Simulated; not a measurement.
## Sensitivity of the G0W0 gap of InGa5As6 (zincblende [001] superlattice)

A base run on InGa5As6 (zincblende [001] superlattice), then changed inputs.

Program: an electronic-structure code. Level of theory: G0W0 on PBEsol, plane waves, PAW; PAW set soft_1. Results are calculated unless marked as measured.

### Step 1. The starting structure

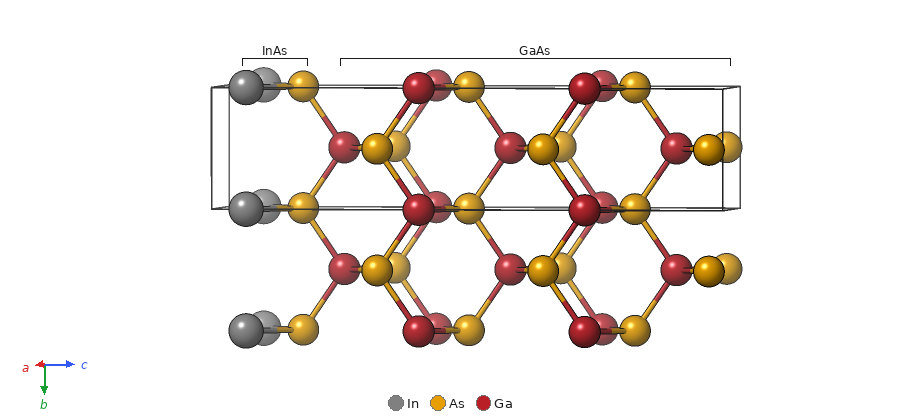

Start, viewed from the side, with the c axis across the page; indium grey, arsenic orange, gallium red. 1×2×1 cells are drawn. Some periodic images of atoms are drawn too.

The cell holds 12 atoms: 1 In, 6 As and 5 Ga. Cell: a = 4.051 Å, b = 4.052 Å, c = 17.200 Å, α = 90.0°, β = 90.0°, γ = 90.0°. It derives from InAs. Regions: InAs, 2 atoms (1 In and 1 As); GaAs, 10 atoms (5 Ga and 5 As). The structure's axis is c.

Structure file:

```cif
data_structure
_symmetry_space_group_name_H-M 'P 1'
_symmetry_Int_Tables_number 1
_cell_length_a 4.0515
_cell_length_b 4.0523
_cell_length_c 17.1997
_cell_angle_alpha 90.000
_cell_angle_beta 90.000
_cell_angle_gamma 90.000
_cell_volume 282.38
loop_
_atom_site_label
_atom_site_type_symbol
_atom_site_fract_x
_atom_site_fract_y
_atom_site_fract_z
_atom_site_occupancy
In1 In 0.00000 0.00000 0.05022 1
As2 As 0.50000 0.00000 0.14476 1
Ga3 Ga 0.50000 0.50000 0.22526 1
As4 As 0.00000 0.50000 0.30659 1
Ga5 Ga 0.00000 0.00000 0.38778 1
As6 As 0.50000 0.00000 0.46900 1
Ga7 Ga 0.50000 0.50000 0.55018 1
As8 As 0.00000 0.50000 0.63138 1
Ga9 Ga 0.00000 0.00000 0.71260 1
As10 As 0.50000 0.00000 0.79383 1
Ga11 Ga 0.50000 0.50000 0.87517 1
As12 As 0.00000 0.50000 0.95570 1
```

The structure was relaxed with PBEsol. The runs that relaxed it are not among those shown.

### Step 2. The base run: 4×4×2 mesh, 298 empty bands, screening to 60 eV, PAW set soft_1 files

G0W0 replaces the xc potential by the self-energy, built once from these orbitals. Only a window of levels is corrected, while the sums run over the empty bands that the input names. This step takes PAW set soft_1 files.

input.yaml

```yaml
crystal:
  lattice:
    - [4.0514542799, 0.0, 0.0]
    - [0.0, 4.0522658251, 0.0]
    - [0.0, 0.0, 17.1996840665]
  atoms:
    - { symbol: In, position: [0.0, 0.0, 0.0502204666] }
    - { symbol: As, position: [0.5, 0.0, 0.1447624294] }
    - { symbol: Ga, position: [0.5, 0.5, 0.2252626828] }
    - { symbol: As, position: [0.0, 0.5, 0.3065850392] }
    - { symbol: Ga, position: [0.0, 0.0, 0.3877817356] }
    - { symbol: As, position: [0.5, 0.0, 0.4690004033] }
    - { symbol: Ga, position: [0.5, 0.5, 0.5501807665] }
    - { symbol: As, position: [0.0, 0.5, 0.6313782432] }
    - { symbol: Ga, position: [0.0, 0.0, 0.7126023475] }
    - { symbol: As, position: [0.5, 0.0, 0.7938317561] }
    - { symbol: Ga, position: [0.5, 0.5, 0.8751659697] }
    - { symbol: As, position: [0.0, 0.5, 0.9556988446] }
kpoints:
  mp_grid: { grid: [4, 4, 2] }
hamiltonian:
  xc: pbesol
  pseudopotentials: { kind: paw, paw: { folder: soft_1 }, xc_functional: pbe }
scf:
  occupations: { method: fixed }
gw:
  n_empty_bands: 298
  ecut_chi: 60
  qp_bands: [v4, c4]
  qp_kpoints: band_edges
  screening: { model: contour_deformation }
```

Command:

```sh
dft run input.yaml --threads 3 --pin off --max-ram 92160MiB --backend cuda --events-out ev --progress --plain --runs-dir out --devices 1 --max-vram 13GiB
```

Numbers of over 12 decimals in the logs are rounded to 6 here.

Log:

```text
GPUs: using 1 of 1 available (devices: 1).
Engine: dft, x86_64-unknown-linux-gnu
Pseudopotentials: kind: paw
Pseudopotential: In, paw, valence charge 13, recommended cutoff 420 eV (normal), soft_1/In.paw
Pseudopotential: As, paw, valence charge 15, recommended cutoff 420 eV (normal), soft_1/As.paw
Pseudopotential: Ga, paw, valence charge 13, recommended cutoff 420 eV (normal), soft_1/Ga.paw
Functional definition: PBEsol
  exchange = pbesol_x
  correlation = pbesol_c
device memory: the entry about to start is reckoned to put 4.8 GiB on a device that reports 64.6 GiB free (of which the cap on the GPU budget leaves the run 13.0 GiB)
GPU FFT provider: cuFFT
GPU libraries: cuBLAS 13.8.2, cuFFT 12.4.0, cuSOLVER 12.3.4
Crystal: 12 atoms, lattice volume = 282.377 Å³
Basis set: ecut = 420 eV, 5545 PW (Γ)
Bands: 101, of which v1, the nominal top of the filled ones, is band 84 counted from 1 (83 counted from 0)
Symmetry: 4 space group operations
Space group: Pmm2 (ITA 25), of the structure as read, at distance tolerance 6.6e-5 Å
k-points: 18 of 32
Non-local potential: In, projectors of the file, l = 0: 2, l = 1: 2, l = 2: 2, l = 3: 1
Non-local potential: As, projectors of the file, l = 0: 2, l = 1: 2, l = 2: 3, l = 3: 1
Non-local potential: Ga, projectors of the file, l = 0: 2, l = 1: 2, l = 2: 3, l = 3: 1
PAW form: soft (Blöchl's): semilocal exchange-correlation on the pseudo side does not see the compensation charge
PAW frozen core: In, regenerated for the run's functional, and the local potential with it (the file was generated under x = pbe(κ = 0.804, μ = 0.219515), c = pbe(β = 0.066725))
PAW frozen core: As, regenerated for the run's functional, and the local potential with it (the file was generated under x = pbe(κ = 0.804, μ = 0.219515), c = pbe(β = 0.066725))
PAW frozen core: Ga, regenerated for the run's functional, and the local potential with it (the file was generated under x = pbe(κ = 0.804, μ = 0.219515), c = pbe(β = 0.066725))
PAW one-centre angular grid: In, 590 points (default); XC on 64 Gauss nodes
PAW one-centre angular grid: As, 590 points (default); XC on 64 Gauss nodes
PAW one-centre angular grid: Ga, 590 points (default); XC on 64 Gauss nodes
Initial density: superposition of atomic densities (chi_scale 0.1, normalization cell, long waves kept (reshape's long-wave potential 0.22 eV rms))
Initial wavefunctions: pseudopotential atomic-orbital guess
GPU buffer pool allocated for 108000 grid points (all kernels)
GPU transforms: local potential and band sums: pruned to the plane-wave sphere, on 27×27×120
Functional: x = pbesol(κ = 0.804, μ = 0.123457), c = pbesol(β = 0.046)
[...]
E_kinetic    = 1366.643725
  E_local      = -22062.656675  (includes V_loc(G=0)·N_el)
  E_nonlocal   = -2483.492515
  E_hartree    = 12520.815232
  E_xc         = -875.616237
  E_vxc        = -812.236450  (∫ρ·V_xc dr)
  E_paw        = -25726.401696  (= ΣΔE_a)
  E_vpaw       = -2994.248642  (= ΣTr[D̂ρ^β])
  E_aug_tail   = -0.000905  (compensation charges beyond the density's cutoff)
  E_ewald      = -15872.424058
  E_core_change = 10.349380  (= ΣΔE_core)
  E_smearing   = -0.000000  (= −TS)
  E_closure    = 0.000000  (closes the sum)
  Σ components = -53122.783749   (vs F -53122.783749, Δ=0.00e0)
--- Band table (eV; the first three rows and the last of 18) ---
  k-point 0: bands = [... 80 lower, 6.8561, 7.6616, 7.7400, 7.7413, 7.9173, 8.9788, 9.0626, 9.2490, ... 13 higher]
  k-point 1: bands = [... 80 lower, 7.3084, 7.3098, 7.5144, 7.5161, 8.9542, 8.9580, 9.1744, 9.2130, ... 13 higher]
  k-point 2: bands = [... 80 lower, 6.8604, 6.9257, 6.9432, 7.4993, 9.0426, 9.1497, 9.5157, 9.7438, ... 13 higher]
  k-point 17: bands = [... 80 lower, 4.9051, 4.9338, 4.9339, 4.9668, 9.5513, 9.5517, 9.6246, 9.6246, ... 13 higher]
--- G₀W₀: contour deformation, 8 samples at zero and on the imaginary axis and 1 off it, 32 q-points, 298 empty bands' worth ---
  eigenvalues of the whole cell's RPA ε∞ on this k-mesh (on a slab, of 1 + 4πα/V) = 292.8071, 805.6179, 822.1222; static W/v taken at q = 0 is 0.000238
  gw.qp_kpoints: band_edges: 12 of 18 stored k-points solved, in 1 pass; an edge of the gap read off the rows below is read off those points alone
    valence top: of the k-points left out ik 8 came nearest to being solved in a further pass, in band 84 (counted from 1, as in the quasiparticle table): it holds the edge there only if its correction is more favourable than any solved in that band by at least 1.092 eV; those differ by 0.141 eV
    conduction bottom: of the k-points left out ik 8 came nearest to being solved in a further pass, in band 85 (counted from 1, as in the quasiparticle table): it holds the edge there only if its correction is more favourable than any solved in that band by at least 1.153 eV; those differ by 0.594 eV
    ik  band        ε_KS         Σx   Σc(E_QP)       V_xc       Z   E_QP_lin       E_QP  E_QP is
     0    81      6.8561   -16.0485     1.7033   -14.2254  0.7456     6.7358     6.7363  root
     0    82      7.6616   -16.1214     0.8982   -15.2059  0.7606     7.6443     7.6443  root
     0    83      7.7400   -16.7753     1.4297   -15.2877  0.7560     7.6821     7.6822  root
     0    84      7.7413   -16.7766     1.4300   -15.2889  0.7560     7.6835     7.6836  root
     0    85      7.9173   -12.1548    -2.9844   -15.8997  0.7707     8.7004     8.6778  root
     0    86      8.9788    -6.9619    -3.6590   -10.8237  0.7700     9.1830     9.1816  root
     0    87      9.0626    -7.6190    -3.6456   -11.5415  0.7667     9.3424     9.3396  root
     0    88      9.2490    -7.4722    -3.6543   -11.3953  0.7676     9.5205     9.5178  root
[...]
17    85      9.5513    -7.0586    -3.6200   -10.8764  0.7702     9.7506     9.7492  root
    17    86      9.5517    -7.0582    -3.6201   -10.8762  0.7704     9.7510     9.7496  root
    17    87      9.6246    -7.0940    -3.6662   -10.9550  0.7697     9.8206     9.8194  root
    17    88      9.6246    -7.0940    -3.6662   -10.9550  0.7697     9.8206     9.8194  root
[key lines of the parts left out:]
SCF converged after 11 iterations
Free energy (F): -53122.783749 eV
Fermi energy:    7.741349 eV
```

Run time: 41 s. Hardware: 1 × NVIDIA H100 80GB HBM3 (shared by 6 runs) with 3 threads of AMD EPYC 7R13 (Zen 3), shared host; peak memory 2.2 GiB.

In the SCF lines HF is the Harris–Foulkes energy and dr2 the Hartree energy of the density residual, in eV; the loop may stop once dr2 is under the threshold and the program's other checks hold. Hψ counts applications of the Hamiltonian.

Numbers from this step:

```
bands summed                                 : 382
RPA ε∞ on this mesh (eigenvalues)            : 292.8, 805.6, 822.1
plane waves in the screening matrix          : 313
q-points in the mesh                         : 32
G0W0 gap on the mesh                         : 0.9941 eV
k of the valence top                         : 0, 0, 0
k of the conduction bottom                   : 0, 0, 0
starting gap on the mesh                     : 0.1759 eV
Z at the valence top                         : 0.7560
Z at the conduction bottom                   : 0.7707
least direct G0W0 gap on the computed points : 0.9941 eV
```

The gap on the mesh goes from 0.18 eV to 0.99 eV, a correction of +0.82 eV. Between the two edge states, bare exchange in place of the xc potential would open the gap by 5.23 eV, and correlation takes back 4.41 eV.

### Step 3. Variant: norm-conserving files, smooth pair densities

This step: G0W0 on PBEsol, plane waves, norm-conserving pseudopotentials.

Edit input.yaml of step 2 so:

```diff
@@ -22,3 +22,3 @@
   xc: pbesol
-  pseudopotentials: { kind: paw, paw: { folder: soft_1 }, xc_functional: pbe }
+  pseudopotentials: { kind: nc }
 scf:
@@ -26,4 +26,4 @@
 gw:
-  n_empty_bands: 298
-  ecut_chi: 60
+  n_empty_bands: 458
+  ecut_chi: 80
   qp_bands: [v4, c4]
@@ -31 +31,2 @@
   screening: { model: contour_deformation }
+  pair_densities: pseudo
```

Log:

```text
GPUs: using 1 of 1 available (devices: 1).
[...]
GPU FFT provider: cuFFT
GPU libraries: cuBLAS 13.8.2, cuFFT 12.4.0, cuSOLVER 12.3.4
Crystal: 12 atoms, lattice volume = 282.377 Å³
Basis set: ecut = 1142.878222 eV, 24663 PW (Γ)
Bands: 101, of which v1, the nominal top of the filled ones, is band 84 counted from 1 (83 counted from 0)
[... 1 set-up line as in the run before ...]
[...]
k-points: 18 of 32
[...]
GPU buffer pool allocated for 388800 grid points (all kernels)
[...]
SCF iter   1: F=—  HF=-29491.439792 eV  |F-HF|=—  |Δ(HF+E_count)|=         —  Δρ=3.38e-2  dr2=2.54e0  ethr=3.10e-3  ⟨swp⟩=4.8  Hψ=5490  notcnv=0  defer=258
[...]
SCF iter   9: F=-29490.760638 eV  HF=-29490.760638 eV  |F-HF|=5.65e-8  |Δ(HF+E_count)|=   5.30e-7  Δρ=3.94e-6  dr2=9.13e-8  ethr=5.95e-11  ⟨swp⟩=16.9  Hψ=11494  notcnv=0
SCF 1 converged in 9 iterations: F = -29490.760638 eV  dr2 = 9.13e-8
[...]
NSCF: frozen V_eff on 18 k-points
[...]
G₀W₀ screening: q 1/18
[... further progress lines ...]
SCF converged after 9 iterations
Free energy (F): -29490.760638 eV
[...]
Internal energy: -29490.760638 eV  (E = F + TS)
E sigma→0 (E₀):  -29490.760638 eV
Fermi energy:    8.523348 eV
[...]
--- Band table (eV; the first three rows and the last of 18) ---
  k-point 0: bands = [... 80 lower, 7.6394, 8.4434, 8.5220, 8.5233, 8.6969, 9.7649, 9.8482, 10.0345, ... 13 higher]
  k-point 1: bands = [... 80 lower, 8.0906, 8.0918, 8.2971, 8.2988, 9.7400, 9.7427, 9.9566, 9.9960, ... 13 higher]
  k-point 2: bands = [... 80 lower, 7.6430, 7.7089, 7.7255, 8.2821, 9.8266, 9.9324, 10.3010, 10.5280, ... 13 higher]
  k-point 17: bands = [... 80 lower, 5.6883, 5.7170, 5.7171, 5.7494, 10.3361, 10.3366, 10.4107, 10.4108, ... 13 higher]
[...]
0    81      7.6394   -15.0621     1.9225   -12.5193  0.7456     7.0007     7.0191  root
     0    82      8.4434   -14.8509     1.0777   -13.2357  0.7605     7.8951     7.9059  root
     0    83      8.5220   -15.4911     1.6159   -13.2956  0.7561     7.9284     7.9425  root
     0    84      8.5233   -15.4923     1.6163   -13.2965  0.7561     7.9297     7.9439  root
     0    85      8.6969   -10.8417    -3.0586   -13.7769  0.7701     8.5737     8.5734  root
     0    86      9.7649    -5.9589    -3.6999    -9.7176  0.7713     9.8238     9.8237  root
     0    87      9.8482    -6.5271    -3.7086   -10.2971  0.7676     9.9097     9.9097  root
     0    88     10.0345    -6.3972    -3.6925   -10.1499  0.7688    10.0949    10.0948  root
[...]
17    85     10.3361    -6.0107    -3.6219    -9.6867  0.7716    10.3902    10.3902  root
    17    86     10.3366    -6.0103    -3.6221    -9.6865  0.7717    10.3907    10.3906  root
    17    87     10.4108    -6.0599    -3.6955    -9.8136  0.7711    10.4690    10.4689  root
    17    88     10.4108    -6.0599    -3.6955    -9.8136  0.7711    10.4690    10.4689  root
```

Wall time 1.9 min (1 × NVIDIA H100 80GB HBM3 (shared by 6 runs) with 3 threads); peak memory 5.9 GiB.

The G0W0 gap on the mesh is 0.629 eV.

Against the base:

```
              setting            base          variant
                files  PAW set soft_1  norm-conserving
          empty bands             298              458
screening cutoff (eV)              60               80
       pair densities               -           pseudo
```

```
                                    quantity  variant   base
                    starting gap on the mesh    0.174  0.176
                        G0W0 gap on the mesh    0.629  0.994
least direct G0W0 gap on the computed points    0.629  0.994
                        Z at the valence top    0.756  0.756
                  Z at the conduction bottom    0.770  0.771
```

### Step 4. What came out

```yaml
base: 0.99 eV, 41 s
norm_conserving_files_smooth_pair_densities: 0.63 eV, 1.9 min
```

In words: Norm-conserving files, smooth pair densities: the gap moves by −0.36 eV and the time by a factor of 2.8 (the plane-wave cutoff goes from 420 to 1142.88 eV). The variant differs from the base in files, empty bands, screening cutoff and pair densities together, so the change can't be laid to one of them. All runs here use a coarse mesh and modest cutoffs; they test settings and are not final values. The 4×4×2 mesh is coarse for this cell (its supercell is 16 Å along the shortest edge). The RPA ε∞ on it, from the PBEsol start, is 292.81, 805.62 and 822.12; such meshes misread the long-range screening, most where the gap is narrow. On this mesh the RPA ε∞ passes 90, more than nearly any semiconductor shows; a coarse mesh does this where one point with a narrow direct gap carries much weight. The screening is then too strong, and the G0W0 gap should not be taken as the material's. The many-body steps are scalar-relativistic: spin-orbit coupling is not in them.

[Paths, hosts, dates, memory and timing lines, banners, echoed tables and standing remarks are left out of the program output.]

[Logs are printed without paths, hosts, clocks, repeated set-up lines and the standing remarks that a program may print on its own settings, such as how far it seeks lower states.]

[Runs of the session that timed out or met a known fault of the program may be left out.]

[Cells called generated may have been cut or substituted from an entry of the Crystallography Open Database or the Materials Project.]

[Hosts, paths, dates, database ids (printed as entryN), source tags and the programs' standing remarks are cut or masked in the printed files.]
